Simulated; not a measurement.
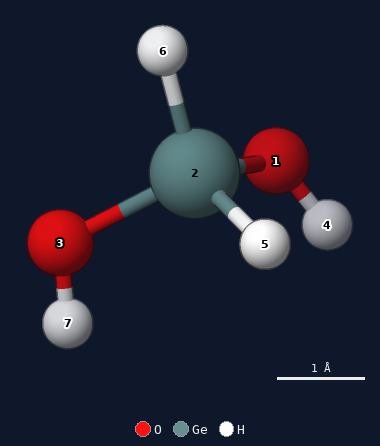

The input geometry (ball-and-stick view, seen at a tilt; atoms are numbered from 1 in the order of the input). Sticks mark near contacts. Bond lengths as drawn: Ge–H 1.52 to 1.54 Å, Ge–O 1.77 to 1.78 Å and H–O 0.96 Å.

Run report: GeH₄O₂, geometry relaxation (part 1 of 2)

GeH₄O₂, computed with HF/6-31G*, RHF.

The geometry comes from this level: PBE0-D4/def2-TZVP. Figures and captions count atoms from 1; the log counts them from 0 in places.

## Input
```yaml
crystal:
  periodic: [false, false, false]
  atoms:
    - {symbol: O, position_ang: [-1.491300, -0.416000, -0.173900]}
    - {symbol: Ge, position_ang: [0.023500, 0.377000, 0.305300]}
    - {symbol: O, position_ang: [1.347400, -0.798900, 0.400600]}
    - {symbol: H, position_ang: [-1.634900, -0.418700, -1.122100]}
    - {symbol: H, position_ang: [0.363400, 1.460500, -0.739100]}
    - {symbol: H, position_ang: [-0.172500, 0.863100, 1.737300]}
    - {symbol: H, position_ang: [1.625600, -1.135200, -0.453800]}
basis:
  gaussian:
    orbitals: "6-31G*"
hamiltonian:
  xc: hf
relax:
  f_tol: 0.002
output: {orbitals: {seedname: orbitals}}
```

Launched with:
```bash
dft run in.yaml --threads 1 --pin off --max-ram 3480MiB --events-out events.jsonl --progress --plain --runs-dir runs
```

## What the program printed
```
The last accepted step is kept in runs//last_step.txt (removed where the run ends without a failure and the disk answers)
Functional definition: HF
  name "HF"
  exchange = exact_x
  correlation = 0
763 factors; integrals over basis functions are off by at most 3.5e-4 eV
mean field evaluation 1: about -60600.0839 eV, gradient 4.5e1 eV
mean field evaluation 2: about -60600.1150 eV, gradient 4.5e1 eV
mean field evaluation 4: about -60603.8669 eV, gradient 2.5e0 eV
mean field evaluation 8: about -60603.8908 eV, gradient 1.4e-4 eV
mean field -60603.89077344 eV, -2227.1519071314 hartree, gradient 1.1e-5 eV, S^2 0.000000; 0 other end points of the search recorded, 0 dependent functions left out
the calculation of the forces begins
reference -60603.89077344 eV, -2227.1519071314 hartree; 26, 26 occupied and 47, 47 virtual orbitals, 763 factors
relax step   1: F+E_penalty+E_count = -60603.89077344 eV  Δ(F+E_penalty+E_count) = +0.000e0 eV  max|allowed force component| = 7.680e-1 eV/Å  Δτ_max = 0.0000 Å  (32 SCF iters, accepted)
these checks for a lower state are left out or cut short: starts, cluster_reference, orbital_swaps, neighbouring_geometries, increment
763 factors; integrals over basis functions are off by at most 3.4e-4 eV
mean field evaluation 16: about -60603.9042 eV, gradient 1.0e-3 eV
mean field -60603.90423187 eV, -2227.1524017195 hartree, gradient 1.2e-5 eV, S^2 0.000000; 0 other end points of the search recorded, 0 dependent functions left out
[... from here on the field's lines of each further geometry are left out, up to the last ...]
relax step   2: F+E_penalty+E_count = -60603.90423187 eV  Δ(F+E_penalty+E_count) = -1.346e-2 eV  max|allowed force component| = 1.472e-1 eV/Å  Δτ_max = 0.0297 Å  (33 SCF iters, accepted)
relax step   3: F+E_penalty+E_count = -60603.90704259 eV  Δ(F+E_penalty+E_count) = -2.811e-3 eV  max|allowed force component| = 7.993e-2 eV/Å  Δτ_max = 0.0114 Å  (25 SCF iters, accepted)
relax step   4: F+E_penalty+E_count = -60603.90731148 eV  Δ(F+E_penalty+E_count) = -2.689e-4 eV  max|allowed force component| = 2.907e-1 eV/Å  Δτ_max = 0.0273 Å  (34 SCF iters, accepted)
relax step   5: F+E_penalty+E_count = -60603.90845213 eV  Δ(F+E_penalty+E_count) = -1.141e-3 eV  max|allowed force component| = 5.698e-2 eV/Å  Δτ_max = 0.0092 Å  (25 SCF iters, accepted)
relax step   6: F+E_penalty+E_count = -60603.90858806 eV  Δ(F+E_penalty+E_count) = -1.359e-4 eV  max|allowed force component| = 8.465e-3 eV/Å  Δτ_max = 0.0058 Å  (26 SCF iters, accepted)
relax step   7: F+E_penalty+E_count = -60603.90939409 eV  Δ(F+E_penalty+E_count) = -8.060e-4 eV  max|allowed force component| = 1.170e-1 eV/Å  Δτ_max = 0.0429 Å  (32 SCF iters, accepted)
relax step   8: F+E_penalty+E_count = -60603.90993784 eV  Δ(F+E_penalty+E_count) = -5.437e-4 eV  max|allowed force component| = 6.943e-2 eV/Å  Δτ_max = 0.0161 Å  (32 SCF iters, accepted)
relax step   9: F+E_penalty+E_count = -60603.91020049 eV  Δ(F+E_penalty+E_count) = -2.627e-4 eV  max|allowed force component| = 7.165e-2 eV/Å  Δτ_max = 0.0066 Å  (26 SCF iters, accepted)
relax step  10: F+E_penalty+E_count = -60603.91369741 eV  Δ(F+E_penalty+E_count) = -3.497e-3 eV  max|allowed force component| = 2.321e-1 eV/Å  Δτ_max = 0.1757 Å  (31 SCF iters, accepted)
relax step  11: F+E_penalty+E_count = -60603.91590204 eV  Δ(F+E_penalty+E_count) = -2.205e-3 eV  max|allowed force component| = 1.330e-1 eV/Å  Δτ_max = 0.0253 Å  (32 SCF iters, accepted)
relax step  12: F+E_penalty+E_count = -60603.91678698 eV  Δ(F+E_penalty+E_count) = -8.849e-4 eV  max|allowed force component| = 8.692e-2 eV/Å  Δτ_max = 0.0179 Å  (33 SCF iters, accepted)
relax step  13: F+E_penalty+E_count = -60603.91725775 eV  Δ(F+E_penalty+E_count) = -4.708e-4 eV  max|allowed force component| = 4.110e-2 eV/Å  Δτ_max = 0.0142 Å  (25 SCF iters, accepted)
relax step  14: F+E_penalty+E_count = -60603.91796762 eV  Δ(F+E_penalty+E_count) = -7.099e-4 eV  max|allowed force component| = 5.557e-2 eV/Å  Δτ_max = 0.0340 Å  (34 SCF iters, accepted)
relax step  15: F+E_penalty+E_count = -60603.91638833 eV  Δ(F+E_penalty+E_count) = +1.579e-3 eV  max|allowed force component| = 4.742e-1 eV/Å  Δτ_max = 0.0783 Å  (32 SCF iters, rejected (line search))
relax step  16: F+E_penalty+E_count = -60603.91904628 eV  Δ(F+E_penalty+E_count) = -1.079e-3 eV  max|allowed force component| = 8.906e-2 eV/Å  Δτ_max = 0.0391 Å  (32 SCF iters, accepted)
relax step  17: F+E_penalty+E_count = -60603.91206698 eV  Δ(F+E_penalty+E_count) = +6.979e-3 eV  max|allowed force component| = 9.130e-1 eV/Å  Δτ_max = 0.0971 Å  (31 SCF iters, rejected (line search))
relax step  18: F+E_penalty+E_count = -60603.92002985 eV  Δ(F+E_penalty+E_count) = -9.836e-4 eV  max|allowed force component| = 7.456e-2 eV/Å  Δτ_max = 0.0485 Å  (32 SCF iters, accepted)
relax step  19: F+E_penalty+E_count = -60603.92294745 eV  Δ(F+E_penalty+E_count) = -2.918e-3 eV  max|allowed force component| = 1.454e-1 eV/Å  Δτ_max = 0.0500 Å  (32 SCF iters, accepted)
relax step  20: F+E_penalty+E_count = -60603.92189005 eV  Δ(F+E_penalty+E_count) = +1.057e-3 eV  max|allowed force component| = 7.636e-1 eV/Å  Δτ_max = 0.0733 Å  (31 SCF iters, rejected (line search))
relax step  21: F+E_penalty+E_count = -60603.92573985 eV  Δ(F+E_penalty+E_count) = -2.792e-3 eV  max|allowed force component| = 1.397e-1 eV/Å  Δτ_max = 0.0356 Å  (33 SCF iters, accepted)
relax step  22: F+E_penalty+E_count = -60603.92908344 eV  Δ(F+E_penalty+E_count) = -3.344e-3 eV  max|allowed force component| = 1.947e-1 eV/Å  Δτ_max = 0.0375 Å  (33 SCF iters, accepted)
relax step  23: F+E_penalty+E_count = -60603.93428479 eV  Δ(F+E_penalty+E_count) = -5.201e-3 eV  max|allowed force component| = 3.902e-1 eV/Å  Δτ_max = 0.0549 Å  (32 SCF iters, accepted)
relax step  24: F+E_penalty+E_count = -60603.94913934 eV  Δ(F+E_penalty+E_count) = -1.485e-2 eV  max|allowed force component| = 2.625e-1 eV/Å  Δτ_max = 0.0844 Å  (30 SCF iters, accepted)
relax step  25: F+E_penalty+E_count = -60603.97047359 eV  Δ(F+E_penalty+E_count) = -2.133e-2 eV  max|allowed force component| = 1.476e-1 eV/Å  Δτ_max = 0.1266 Å  (31 SCF iters, accepted)
relax step  26: F+E_penalty+E_count = -60603.98155285 eV  Δ(F+E_penalty+E_count) = -1.108e-2 eV  max|allowed force component| = 5.640e-2 eV/Å  Δτ_max = 0.1174 Å  (31 SCF iters, accepted)
relax step  27: F+E_penalty+E_count = -60603.97756624 eV  Δ(F+E_penalty+E_count) = +3.987e-3 eV  max|allowed force component| = 2.644e-1 eV/Å  Δτ_max = 0.0250 Å  (34 SCF iters, rejected (line search))
relax step  28: F+E_penalty+E_count = -60603.98204775 eV  Δ(F+E_penalty+E_count) = -4.949e-4 eV  max|allowed force component| = 4.535e-2 eV/Å  Δτ_max = 0.0122 Å  (26 SCF iters, accepted)
relax step  29: F+E_penalty+E_count = -60603.98285712 eV  Δ(F+E_penalty+E_count) = -8.094e-4 eV  max|allowed force component| = 1.072e-2 eV/Å  Δτ_max = 0.0483 Å  (32 SCF iters, accepted)
relax step  30: F+E_penalty+E_count = -60603.98290934 eV  Δ(F+E_penalty+E_count) = -5.222e-5 eV  max|allowed force component| = 5.204e-3 eV/Å  Δτ_max = 0.0055 Å  (26 SCF iters, accepted)
the calculation of the forces begins
reference -60603.98291468 eV, -2227.1552932595 hartree; 26, 26 occupied and 47, 47 virtual orbitals, 763 factors
relax step  31: F+E_penalty+E_count = -60603.98291468 eV  Δ(F+E_penalty+E_count) = -5.342e-6 eV  max|allowed force component| = 1.247e-3 eV/Å  Δτ_max = 0.0021 Å  (23 SCF iters, accepted)
763 factors; integrals over basis functions are off by at most 3.4e-4 eV
mean field evaluation 224: about -60603.9829 eV, gradient 7.1e-4 eV
```

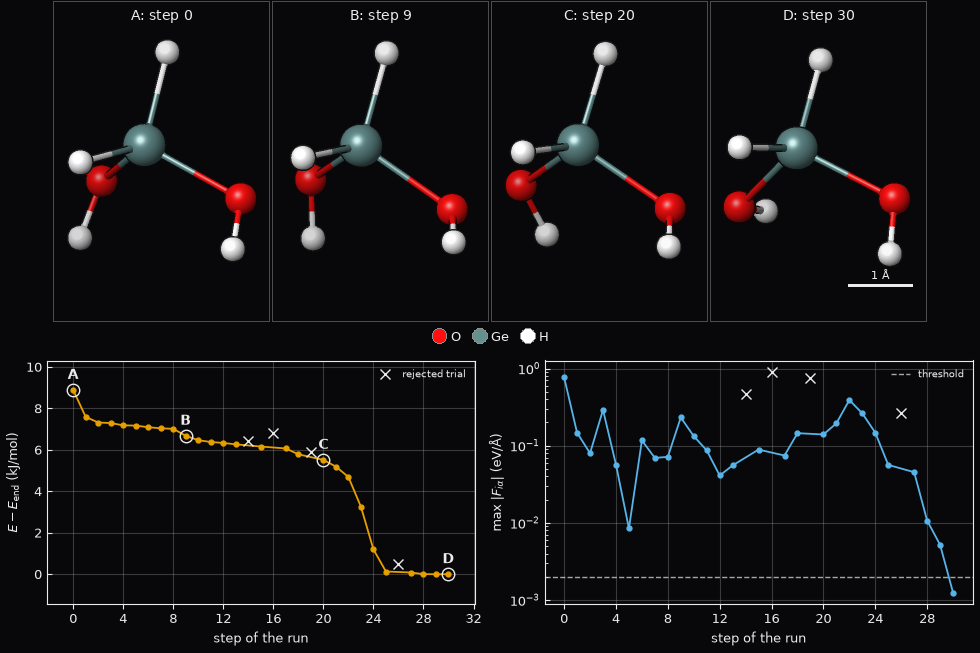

Frames of the relaxation (ball-and-stick view, seen at a tilt) above the curves, on which the letters mark them (the first geometry is step 0 here and step 1 in the log).

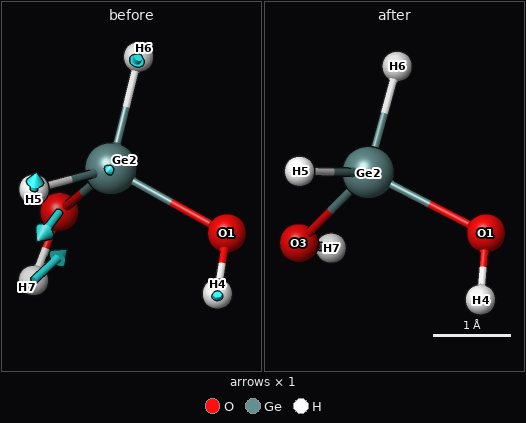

Before (left) and after (right) the relaxation, at one scale (ball-and-stick view, seen at a tilt). The teal arrows give the displacements, at true length. After 30 geometry steps the energy has fallen by 8.89 kJ/mol. Largest force component: 0.77 eV/Å at the start, 0.0012 eV/Å at the end. The line search rejected the trial steps at points 14, 16, 19, 26 (counted from 0) and went back. The atom that moves furthest after the best rigid fit is H7 (0.77 Å). By element the largest moves are H 0.77 Å, O 0.67 Å, Ge 0.13 Å. Among the contacts that change: Ge2–H5 1.543 → 1.531 Å, O1–Ge2 1.776 → 1.764 Å, O1–H4 0.959 → 0.948 Å, Ge2–O3 1.773 → 1.764 Å. Among the angles that change: O3–Ge2–H6 104.9° → 111.4°, O3–Ge2–H5 109.7° → 104.8°, O1–Ge2–H5 108.6° → 111.5°. (Atoms are counted from 1 in the order of the input.)

```
mean field -60603.98291468 eV, -2227.1552932595 hartree, gradient 2.1e-5 eV, S^2 0.000000; 1 other end points of the search recorded, 0 dependent functions left out
the calculation of the forces begins
reference -60603.98291468 eV, -2227.1552932595 hartree; 26, 26 occupied and 47, 47 virtual orbitals, 763 factors
Total energy: -60603.98291468 eV, -2227.1552932595 hartree
Atom 0 at    -1.462139    -0.356215    -0.261071 Å, force     0.000448     0.000880    -0.000317 eV/Å
Atom 1 at     0.039609     0.438146     0.215208 Å, force    -0.000032    -0.000013     0.000864 eV/Å
Atom 2 at     1.416445    -0.581401    -0.206570 Å, force     0.000072     0.000504    -0.000215 eV/Å
Atom 3 at    -1.551477    -0.506552    -1.192716 Å, force    -0.000077     0.000075     0.000042 eV/Å
Atom 4 at     0.258961     1.736214    -0.566748 Å, force    -0.000360    -0.001247    -0.000449 eV/Å
Atom 5 at    -0.077700     0.621341     1.730837 Å, force     0.000032    -0.000418    -0.000051 eV/Å
Atom 6 at     1.437501    -1.419733     0.235359 Å, force    -0.000082     0.000219     0.000125 eV/Å
Dipole moment:    -0.001321    -0.017948    -0.009077 e Å
```

## Trajectory as extended XYZ (Å, eV, eV/Å), 31 frames, from step=1 to step=31
```
7
Properties=species:S:1:pos:R:3:forces:R:3 step=1 energy=-60603.89077
O    -1.4913   -0.4160   -0.1739    0.2135   0.1970  -0.7109
Ge    0.0235    0.3770    0.3053   -0.0781  -0.3768   0.2122
O     1.3474   -0.7989    0.4006   -0.0163   0.0076  -0.7681
H    -1.6349   -0.4187   -1.1221    0.0151  -0.0460   0.6573
H     0.3634    1.4605   -0.7391   -0.0152  -0.0344   0.0428
H    -0.1725    0.8631    1.7373    0.0119   0.0867  -0.0637
H     1.6256   -1.1352   -0.4538   -0.1309   0.1659   0.6303
7
Properties=species:S:1:pos:R:3:forces:R:3 step=2 energy=-60603.90423
O    -1.4861   -0.4173   -0.1863    0.1472   0.0700  -0.0588
Ge    0.0193    0.3641    0.3226    0.0083  -0.1286  -0.0915
O     1.3528   -0.7965    0.3854   -0.1265   0.0721  -0.1159
H    -1.6245   -0.4185   -1.1256   -0.0177  -0.0145   0.1352
H     0.3557    1.4464   -0.7203    0.0061   0.0415  -0.0061
H    -0.1719    0.8928    1.7389   -0.0047  -0.0587  -0.0063
H     1.6158   -1.1391   -0.4605   -0.0127   0.0183   0.1434
7
Properties=species:S:1:pos:R:3:forces:R:3 step=3 energy=-60603.90704
O    -1.4815   -0.4181   -0.1849    0.0799   0.0360  -0.0116
Ge    0.0213    0.3655    0.3145    0.0008  -0.0316   0.0183
O     1.3505   -0.7931    0.3865   -0.0664   0.0530  -0.0386
H    -1.6302   -0.4172   -1.1203   -0.0427  -0.0203   0.0084
H     0.3568    1.4547   -0.7226    0.0007   0.0139  -0.0067
H    -0.1724    0.8825    1.7340   -0.0011  -0.0177   0.0033
H     1.6168   -1.1425   -0.4530    0.0287  -0.0334   0.0269
7
Properties=species:S:1:pos:R:3:forces:R:3 step=4 energy=-60603.90731
O    -1.4735   -0.4150   -0.1900    0.0318   0.0139   0.0761
Ge    0.0239    0.3750    0.3140    0.0074  -0.0669  -0.0603
O     1.3548   -0.7819    0.3763   -0.1139   0.1638   0.2907
H    -1.6322   -0.4332   -1.1228    0.0042   0.0129  -0.0308
H     0.3547    1.4728   -0.7152    0.0011   0.0212  -0.0007
H    -0.1722    0.8806    1.7385    0.0044  -0.0296  -0.0211
H     1.6057   -1.1666   -0.4465    0.0650  -0.1153  -0.2539
7
Properties=species:S:1:pos:R:3:forces:R:3 step=5 energy=-60603.90845
O    -1.4734   -0.4169   -0.1881    0.0049  -0.0007   0.0067
Ge    0.0240    0.3731    0.3100    0.0028  -0.0078   0.0047
O     1.3543   -0.7811    0.3815   -0.0161   0.0356   0.0570
H    -1.6373   -0.4259   -1.1205   -0.0055   0.0036  -0.0097
H     0.3547    1.4721   -0.7190   -0.0033   0.0030   0.0011
H    -0.1722    0.8750    1.7348    0.0011  -0.0007  -0.0055
H     1.6112   -1.1645   -0.4444    0.0161  -0.0330  -0.0543
7
Properties=species:S:1:pos:R:3:forces:R:3 step=6 energy=-60603.90859
O    -1.4713   -0.4191   -0.1890   -0.0035  -0.0085  -0.0035
Ge    0.0245    0.3734    0.3091    0.0049   0.0035   0.0041
O     1.3571   -0.7775    0.3817    0.0068   0.0018   0.0051
H    -1.6398   -0.4235   -1.1207    0.0004   0.0061  -0.0014
H     0.3528    1.4745   -0.7186   -0.0043  -0.0002   0.0003
H    -0.1722    0.8738    1.7341   -0.0002   0.0026  -0.0009
H     1.6101   -1.1698   -0.4423   -0.0041  -0.0053  -0.0036
7
Properties=species:S:1:pos:R:3:forces:R:3 step=7 energy=-60603.90939
O    -1.4486   -0.4493   -0.2003    0.0330  -0.0267   0.1170
Ge    0.0289    0.3733    0.3067    0.0068  -0.0042  -0.0204
O     1.3822   -0.7532    0.3799   -0.0292   0.0518   0.1045
H    -1.6533   -0.3887   -1.1208   -0.0130   0.0193  -0.1065
H     0.3320    1.4826   -0.7194   -0.0016   0.0064  -0.0019
H    -0.1724    0.8713    1.7321   -0.0009   0.0004   0.0034
H     1.5923   -1.2043   -0.4239    0.0050  -0.0470  -0.0960
7
Properties=species:S:1:pos:R:3:forces:R:3 step=8 energy=-60603.90994
O    -1.4393   -0.4587   -0.2025   -0.0172  -0.0235  -0.0240
Ge    0.0305    0.3755    0.3058    0.0095   0.0093  -0.0135
O     1.3877   -0.7447    0.3794    0.0393  -0.0564  -0.0626
H    -1.6550   -0.3820   -1.1216    0.0159   0.0117   0.0221
H     0.3270    1.4884   -0.7190   -0.0063   0.0001   0.0037
H    -0.1727    0.8702    1.7322   -0.0020   0.0098   0.0049
H     1.5830   -1.2169   -0.4200   -0.0391   0.0490   0.0694
```

Run time: the run behind this (7 atoms in its input) took 38 s on one thread of Intel Xeon Platinum 8488C (Sapphire Rapids). The host was shared with other jobs. The program was a development build.
